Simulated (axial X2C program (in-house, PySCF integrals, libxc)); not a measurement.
Relativistic diatomic calculation for YSi⁺

- system: YSi⁺, single determinant with Ω = 1.
- method: PBE0, two-component X2C with atomic mean-field Coulomb and Gaunt terms, Y dyall-cv3z, Si dyall-v3z (cores contracted) (axial X2C program (in-house, PySCF integrals, libxc))

**The input**
```
{"zs": [39, 14], "q": 1, "bas": ["dyall-cv3z", "dyall-v3z"], "levels": ["PBE0", "HF", "BHandHLYP"], "cc": true, "r0": 2.79, "thr": -2.0, "nmax": 90, "npts": 10, "nst": 2, "ntry": 6}
```

The line is the task of a batch: nuclear charges, charge, bases, the levels to run, a first guess of the distance and further settings. This report covers PBE0 with spin-orbit coupling. The log is that of the reference distance 2.637 Å, started from orbitals converged before.

The run was one of a batch that the task file lists, launched with:
```bash
python <driver script> task.json out
```

**The program's output**
```
two-component X2C + atomic mean field  PBE0
basis functions 207  fitting functions 1035  grid points 5083
iter        total energy     max residual
   1      -3673.062916544     1.67e-05
   2      -3673.062916565     3.17e-05
   3      -3673.062916594     8.24e-06
   4      -3673.062916610     5.75e-06
   5      -3673.062916619     2.86e-06
   6      -3673.062916622     2.21e-06
   7      -3673.062916627     9.78e-07
   8      -3673.062916628     7.54e-07
converged
one-electron -5282.67855232  Coulomb 1632.27446632  exact exchange -32.14586950  xc functional -98.58365295  nuclear repulsion 109.56797769  atomic mean-field constant -1.49728587
```

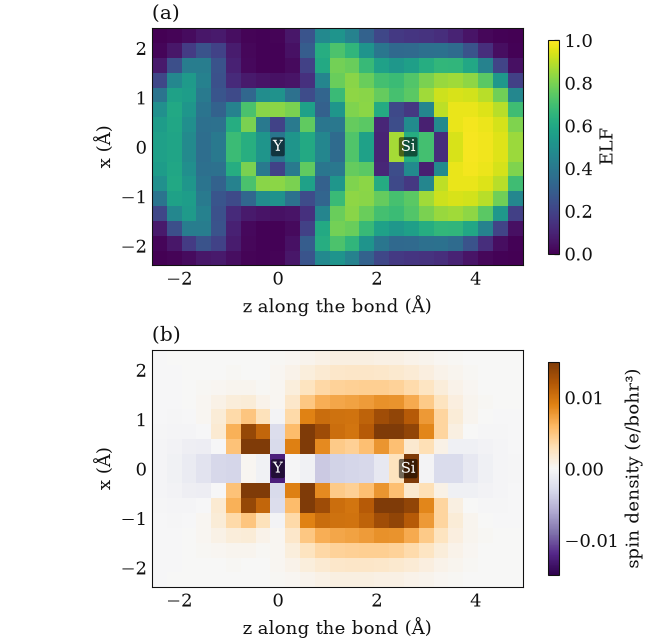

Fig. 1: (a) electron localisation function; (b) spin density, in a plane that holds the axis, at 2.64 Å, on points 0.3 Å apart (one half computed, the other mirrored); the structure near the nuclei is finer than these points.

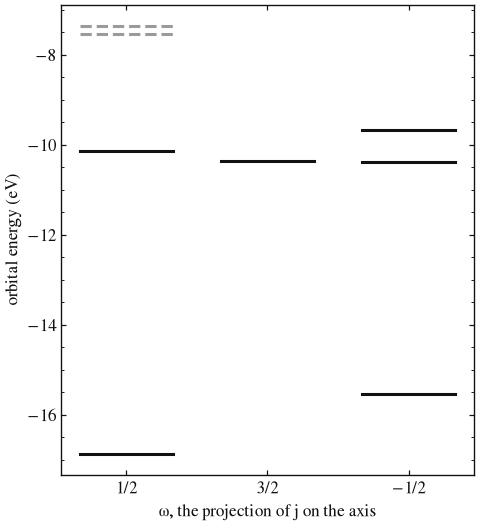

Fig. 2: Orbital energies near the frontier at 2.64 Å, filled (solid) and empty (dashed). The highest filled spinor (−1/2; 52 % Si p, 23 % Y s) lies at −9.68 eV, the lowest empty one (1/2; 43 % Y d, 42 % Y s) at −7.53 eV.

**What the run reported**

- outcome: not converged in a step after the SCF shown
- hardware: 1 thread of Intel Xeon (Sapphire Rapids), 288 GiB of memory available, shared host
- wall time: 1 s

**What went wrong**

The SCF whose log is shown converged, but a later step did not. The run therefore gave no full result.
